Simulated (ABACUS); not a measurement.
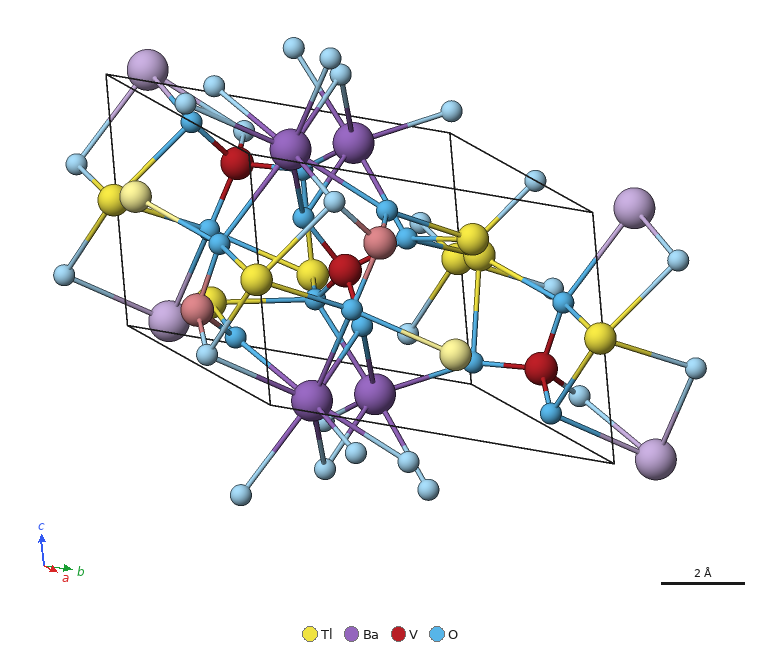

**Figure 1.** The structure as given in the input (ball-and-stick view of the cell of the calculation, seen slightly off an axis; neighbours outside the cell are drawn fainter). An atom can appear more than once, as a periodic image.

**Band-structure run, with input and output: Ba$_{2}$Tl$_{5}$V$_{3}$O$_{12}$ (part 1 of 3)**

System: Ba$_{2}$Tl$_{5}$V$_{3}$O$_{12}$ (C2, 22 atoms in the cell).
Method: Kohn-Sham DFT of a periodic cell, PBEsol, PseudoDojo NC SR 0.4.1 PBEsol standard, spin-polarised (ABACUS 3.10.1).

The structure was built on a prototype by a generator; it need not be a known phase. It belongs to a series of runs on one base structure; here: bands on the converged density.

## Input file
```
INPUT_PARAMETERS
suffix              Ba2Tl5V3O12
calculation         nscf
basis_type          pw
pseudo_dir          ./
symmetry            -1
dft_functional      pbesol
ecutwfc             84.0
pseudo_rcut         7
nspin               2
nbands              127
ks_solver           dav
smearing_method     fd
smearing_sigma      0.00367493
scf_thr             1e-08
scf_nmax            100
mixing_type         broyden
mixing_beta         0.4
init_chg            file
pw_diag_thr         1e-07
out_band            1
kpar                8
```

## File STRU
```
ATOMIC_SPECIES
Tl 204.3800 Tl.upf
Ba 137.3270 Ba.upf
V 50.9415 V.upf
O 15.9990 O.upf

LATTICE_CONSTANT
1.8897261246

LATTICE_VECTORS
6.4900849250 -6.6769200000 0.0000000000
6.4900849250 6.6769200000 0.0000000000
-2.0095694448 0.0000000000 5.7376004443

ATOMIC_POSITIONS
Direct

Tl
0.0
5
0.4983500000 0.8562900000 0.6372600000 1 1 1 mag 0
0.1437100000 0.5016500000 0.3627400000 1 1 1 mag 0
0.0150800000 0.9849200000 0.5000000000 1 1 1 mag 0
0.3096400000 0.1267700000 0.2189200000 1 1 1 mag 0
0.8732300000 0.6903600000 0.7810800000 1 1 1 mag 0

Ba
0.0
2
0.4791700000 0.5208300000 0.0000000000 1 1 1 mag 0
0.7926400000 0.2073600000 0.0000000000 1 1 1 mag 0

V
0.0
3
0.6569400000 0.9460500000 0.2573500000 1 1 1 mag 2
0.0539500000 0.3430600000 0.7426500000 1 1 1 mag 2
0.5744200000 0.4255800000 0.5000000000 1 1 1 mag 2

O
0.0
12
0.0039000000 0.2632500000 0.4427500000 1 1 1 mag 0
0.7367500000 0.9961000000 0.5572500000 1 1 1 mag 0
0.5971900000 0.6067600000 0.6770600000 1 1 1 mag 0
0.3932400000 0.4028100000 0.3229400000 1 1 1 mag 0
0.9133300000 0.4282000000 0.8463500000 1 1 1 mag 0
0.5718000000 0.0866700000 0.1536500000 1 1 1 mag 0
0.5253600000 0.7994300000 0.2059400000 1 1 1 mag 0
0.2005700000 0.4746400000 0.7940600000 1 1 1 mag 0
0.6876600000 0.4162800000 0.3135600000 1 1 1 mag 0
0.5837200000 0.3123400000 0.6864400000 1 1 1 mag 0
0.0925100000 0.2031600000 0.8860100000 1 1 1 mag 0
0.7968400000 0.9074900000 0.1139900000 1 1 1 mag 0
```

## File KPT
```
K_POINTS
14
Line
0.00000000 0.00000000 0.00000000 6 // G
-0.48620464 -0.48620464 -0.42686234 6 // Y
-0.25744653 -0.25744653 -0.57510349 6 // F
-0.71496275 -0.71496275 0.72137881 6 // H
0.00000000 0.00000000 0.50000000 6 // Z
-0.50000000 0.50000000 0.50000000 6 // I
-0.74255347 0.25744653 0.57510349 1 // F1
-0.28503725 0.71496275 -0.72137881 6 // H1
-0.51379536 0.48620464 -0.57313766 6 // Y1
-0.50000000 0.50000000 0.00000000 6 // X
0.00000000 0.00000000 0.00000000 6 // G
-0.50000000 0.00000000 -0.50000000 1 // N
-0.50000000 0.00000000 0.00000000 6 // M
0.00000000 0.00000000 0.00000000 1 // G
```

Launch command:
```bash
OMP_NUM_THREADS=1 mpirun -np 8 abacus > log
```

## What the program printed
```
ABACUS v3.10.1

               Atomic-orbital Based Ab-initio Computation at UStc

 ------------------------------------------------------------------------------------

 READING GENERAL INFORMATION
                           global_out_dir = OUT.Ba2Tl5V3O12/
                           global_in_card = INPUT
                               pseudo_dir = ./
                              orbital_dir =
                                    DSIZE = 8
                                    GSIZE = 1

 READING UNITCELL INFORMATION
                                    ntype = 4
                  lattice constant (Bohr) = 1.88973
              lattice constant (Angstrom) = 1

 READING ATOM TYPE 1
                               atom label = Tl
                      L=0, number of zeta = 1
                      L=1, number of zeta = 1
                      L=2, number of zeta = 1
             number of atom for this type = 5
               magnetization of element 1 = 0

 READING ATOM TYPE 2
                               atom label = Ba
                      L=0, number of zeta = 1
                      L=1, number of zeta = 1
                      L=2, number of zeta = 1
             number of atom for this type = 2
               magnetization of element 2 = 0

 READING ATOM TYPE 3
                               atom label = V
                      L=0, number of zeta = 1
                      L=1, number of zeta = 1
                      L=2, number of zeta = 1
             number of atom for this type = 3
               magnetization of element 3 = 2

 READING ATOM TYPE 4
                               atom label = O
                      L=0, number of zeta = 1
                      L=1, number of zeta = 1
                      L=2, number of zeta = 1
             number of atom for this type = 12
               magnetization of element 4 = 0

                        TOTAL ATOM NUMBER = 22
DIRECT COORDINATES
    atom                   x                   y                   z     mag                  vx                  vy                  vz
taud_Tl1            0.4983500000        0.8562900000        0.6372600000  0.0000        0.0000000000        0.0000000000        0.0000000000
taud_Tl2            0.1437100000        0.5016500000        0.3627400000  0.0000        0.0000000000        0.0000000000        0.0000000000
taud_Tl3            0.0150800000        0.9849200000        0.5000000000  0.0000        0.0000000000        0.0000000000        0.0000000000
taud_Tl4            0.3096400000        0.1267700000        0.2189200000  0.0000        0.0000000000        0.0000000000        0.0000000000
taud_Tl5            0.8732300000        0.6903600000        0.7810800000  0.0000        0.0000000000        0.0000000000        0.0000000000
taud_Ba1            0.4791700000        0.5208300000        0.0000000000  0.0000        0.0000000000        0.0000000000        0.0000000000
taud_Ba2            0.7926400000        0.2073600000        0.0000000000  0.0000        0.0000000000        0.0000000000        0.0000000000
taud_V1            0.6569400000        0.9460500000        0.2573500000  2.0000        0.0000000000        0.0000000000        0.0000000000
taud_V2            0.0539500000        0.3430600000        0.7426500000  2.0000        0.0000000000        0.0000000000        0.0000000000
taud_V3            0.5744200000        0.4255800000        0.5000000000  2.0000        0.0000000000        0.0000000000        0.0000000000
taud_O1            0.0039000000        0.2632500000        0.4427500000  0.0000        0.0000000000        0.0000000000        0.0000000000
taud_O2            0.7367500000        0.9961000000        0.5572500000  0.0000        0.0000000000        0.0000000000        0.0000000000
taud_O3            0.5971900000        0.6067600000        0.6770600000  0.0000        0.0000000000        0.0000000000        0.0000000000
taud_O4            0.3932400000        0.4028100000        0.3229400000  0.0000        0.0000000000        0.0000000000        0.0000000000
taud_O5            0.9133300000        0.4282000000        0.8463500000  0.0000        0.0000000000        0.0000000000        0.0000000000
taud_O6            0.5718000000        0.0866700000        0.1536500000  0.0000        0.0000000000        0.0000000000        0.0000000000
taud_O7            0.5253600000        0.7994300000        0.2059400000  0.0000        0.0000000000        0.0000000000        0.0000000000
taud_O8            0.2005700000        0.4746400000        0.7940600000  0.0000        0.0000000000        0.0000000000        0.0000000000
taud_O9            0.6876600000        0.4162800000        0.3135600000  0.0000        0.0000000000        0.0000000000        0.0000000000
taud_O10           0.5837200000        0.3123400000        0.6864400000  0.0000        0.0000000000        0.0000000000        0.0000000000
taud_O11           0.0925100000        0.2031600000        0.8860100000  0.0000        0.0000000000        0.0000000000        0.0000000000
taud_O12           0.7968400000        0.9074900000        0.1139900000  0.0000        0.0000000000        0.0000000000        0.0000000000

                          Volume (Bohr^3) = 3355.7
                             Volume (A^3) = 497.263

 Lattice vectors: (Cartesian coordinate: in unit of a_0)
             +6.49008            -6.67692                  +0
             +6.49008            +6.67692                  +0
             -2.00957                  +0             +5.7376
 Reciprocal vectors: (Cartesian coordinate: in unit of 2 pi/a_0)
           +0.0770406          -0.0748848          +0.0269831
           +0.0770406          +0.0748848          +0.0269831
                   -0                  -0           +0.174289
 The esolver type has been set to : ksdft_pw

                PAO radial cut off (Bohr) = 7

 Read in pseudopotential file is Tl.upf
                     pseudopotential type = NC
          exchange-correlation functional = PBESOL
                 nonlocal core correction = 1
                        valence electrons = 13
                                     lmax = 2
                           number of zeta = 3
                     number of projectors = 6
                           L of projector = 0
                           L of projector = 0
                           L of projector = 1
                           L of projector = 1
                           L of projector = 2
                           L of projector = 2
                PAO radial cut off (Bohr) = 7

 Read in pseudopotential file is Ba.upf
                     pseudopotential type = NC
          exchange-correlation functional = PBESOL
                 nonlocal core correction = 1
                        valence electrons = 10
                                     lmax = 2
                           number of zeta = 3
                     number of projectors = 6
                           L of projector = 0
                           L of projector = 0
                           L of projector = 1
                           L of projector = 1
                           L of projector = 2
                           L of projector = 2
                PAO radial cut off (Bohr) = 7

 Read in pseudopotential file is V.upf
                     pseudopotential type = NC
          exchange-correlation functional = PBESOL
                 nonlocal core correction = 1
                        valence electrons = 13
                                     lmax = 2
                           number of zeta = 4
                     number of projectors = 6
                           L of projector = 0
                           L of projector = 0
                           L of projector = 1
                           L of projector = 1
                           L of projector = 2
                           L of projector = 2
                PAO radial cut off (Bohr) = 7

 Read in pseudopotential file is O.upf
                     pseudopotential type = NC
          exchange-correlation functional = PBESOL
                 nonlocal core correction = 1
                        valence electrons = 6
                                     lmax = 2
                           number of zeta = 2
                     number of projectors = 5
                           L of projector = 0
                           L of projector = 0
                           L of projector = 1
                           L of projector = 1
                           L of projector = 2
     initial pseudo atomic orbital number = 133
 The readin total magnetization is 6

 SETUP THE ELECTRONS NUMBER
            electron number of element Tl = 13
      total electron number of element Tl = 65
            electron number of element Ba = 10
      total electron number of element Ba = 20
             electron number of element V = 13
       total electron number of element V = 39
             electron number of element O = 6
       total electron number of element O = 72
            AUTOSET number of electrons:  = 196
                           occupied bands = 98
                                   NBANDS = 127
                                   NLOCAL = 198

%%%%%%%%%%%%%%%%%%%%%%%%%%%%%%%%%%%%%%%%%%%%%%%%%%%%%%%%%%%%%%%%%%%%%%%%%%%%%%%%%%%%%%%%%%%%%%%%%%%%%%%%%%
 Warning: the number of valence electrons in pseudopotential > 3 for Tl: [Xe] 4f14 5d10 6s2 6p1
 Warning: the number of valence electrons in pseudopotential > 2 for Ba: [Xe] 6s2
 Warning: the number of valence electrons in pseudopotential > 5 for V: [Ar] 3d3 4s2
 Pseudopotentials with additional electrons can yield (more) accurate outcomes, but may be less efficient.
 If you're confident that your chosen pseudopotential is appropriate, you can safely ignore this warning.
%%%%%%%%%%%%%%%%%%%%%%%%%%%%%%%%%%%%%%%%%%%%%%%%%%%%%%%%%%%%%%%%%%%%%%%%%%%%%%%%%%%%%%%%%%%%%%%%%%%%%%%%%%

 SETUP THE PLANE WAVE BASIS
 energy cutoff for charge/potential (unit:Ry) = 336
            fft grid for charge/potential = [ 108, 108, 72 ]
                        fft grid division = [ 1, 1, 1 ]
        big fft grid for charge/potential = [ 108, 108, 72 ]
                                     nbxx = 839808
                                     nrxx = 839808

 SETUP PLANE WAVES FOR CHARGE/POTENTIAL
                    number of plane waves = 349097
                         number of sticks = 8287

 PARALLEL PW FOR CHARGE/POTENTIAL
     PROC   COLUMNS(POT)             PW
        1           8287         349097
 --------------- sum -------------------
        1           8287         349097
                            number of |g| = 88182
                                  max |g| = 30.393
                                  min |g| = 0

----------- Double Check Mixing Parameters Begin ------------
mixing_type: broyden
mixing_beta: 0.4
mixing_gg0: 1
mixing_gg0_min: 0.1
mixing_beta_mag: 1.6
mixing_gg0_mag: 0
mixing_ndim: 8
----------- Double Check Mixing Parameters End ------------

 SETUP K-POINTS
                                    nspin = 2
                                   nkstot = 69
K-POINTS DIRECT COORDINATES
 KPOINTS    DIRECT_X    DIRECT_Y    DIRECT_Z  WEIGHT
       1  0.00000000  0.00000000  0.00000000  1.0000
       2 -0.08103411 -0.08103411 -0.07114372  1.0000
       3 -0.16206821 -0.16206821 -0.14228745  1.0000
       4 -0.24310232 -0.24310232 -0.21343117  1.0000
       5 -0.32413643 -0.32413643 -0.28457489  1.0000
       6 -0.40517053 -0.40517053 -0.35571862  1.0000
       7 -0.48620464 -0.48620464 -0.42686234  1.0000
       8 -0.44807829 -0.44807829 -0.45156920  1.0000
       9 -0.40995194 -0.40995194 -0.47627606  1.0000
      10 -0.37182559 -0.37182559 -0.50098292  1.0000
      11 -0.33369923 -0.33369923 -0.52568977  1.0000
      12 -0.29557288 -0.29557288 -0.55039663  1.0000
      13 -0.25744653 -0.25744653 -0.57510349  1.0000
      14 -0.33369923 -0.33369923 -0.35902311  1.0000
      15 -0.40995194 -0.40995194 -0.14294272  1.0000
      16 -0.48620464 -0.48620464  0.07313766  1.0000
      17 -0.56245734 -0.56245734  0.28921804  1.0000
      18 -0.63871005 -0.63871005  0.50529843  1.0000
      19 -0.71496275 -0.71496275  0.72137881  1.0000
      20 -0.59580229 -0.59580229  0.68448234  1.0000
      21 -0.47664183 -0.47664183  0.64758587  1.0000
      22 -0.35748137 -0.35748137  0.61068941  1.0000
      23 -0.23832092 -0.23832092  0.57379294  1.0000
      24 -0.11916046 -0.11916046  0.53689647  1.0000
      25  0.00000000  0.00000000  0.50000000  1.0000
      26 -0.08333333  0.08333333  0.50000000  1.0000
      27 -0.16666667  0.16666667  0.50000000  1.0000
      28 -0.25000000  0.25000000  0.50000000  1.0000
      29 -0.33333333  0.33333333  0.50000000  1.0000
      30 -0.41666667  0.41666667  0.50000000  1.0000
[... 39 further k points ...]

           k-point number in this process = 9
       minimum distributed K point number = 8
                             nks(nspin=2) = 18
                          nkstot(nspin=2) = 138

[... K-POINTS CARTESIAN COORDINATES: 18 rows ...]

[... K-POINTS DIRECT COORDINATES: 18 rows ...]

 SETUP PLANE WAVES FOR WAVE FUNCTIONS
     energy cutoff for wavefunc (unit:Ry) = 84
              fft grid for wave functions = [ 108, 108, 72 ]
                    number of plane waves = 49883
                         number of sticks = 2259

 PARALLEL PW FOR WAVE FUNCTIONS
     PROC   COLUMNS(POT)             PW
        1           2259          49883
 --------------- sum -------------------
        1           2259          49883

 SETUP NONLOCAL PSEUDOPOTENTIALS IN PLANE WAVE BASIS
 Tl non-local projectors:
 projector 1 L=0
 projector 2 L=0
 projector 3 L=1
 projector 4 L=1
 projector 5 L=2
 projector 6 L=2
 Ba non-local projectors:
 projector 1 L=0
 projector 2 L=0
 projector 3 L=1
 projector 4 L=1
 projector 5 L=2
 projector 6 L=2
 V non-local projectors:
 projector 1 L=0
 projector 2 L=0
 projector 3 L=1
 projector 4 L=1
 projector 5 L=2
 projector 6 L=2
 O non-local projectors:
 projector 1 L=0
 projector 2 L=0
 projector 3 L=1
 projector 4 L=1
 projector 5 L=2
      TOTAL NUMBER OF NONLOCAL PROJECTORS = 336

 Init Non-Local PseudoPotential table :
 Init Non-Local-Pseudopotential done.

                                     npwx = 43652

 Make real space PAO into reciprocal space.
       max mesh points in Pseudopotential = 701
     dq(describe PAO in reciprocal space) = 0.01
                                    max q = 1104
```

The ABACUS run behind this (22 atoms in its input, one SCF iteration) needed 20 min of wall time on 8 MPI ranks of Intel Xeon Platinum 8488C (Sapphire Rapids). The host was shared with other jobs, which can slow a run.
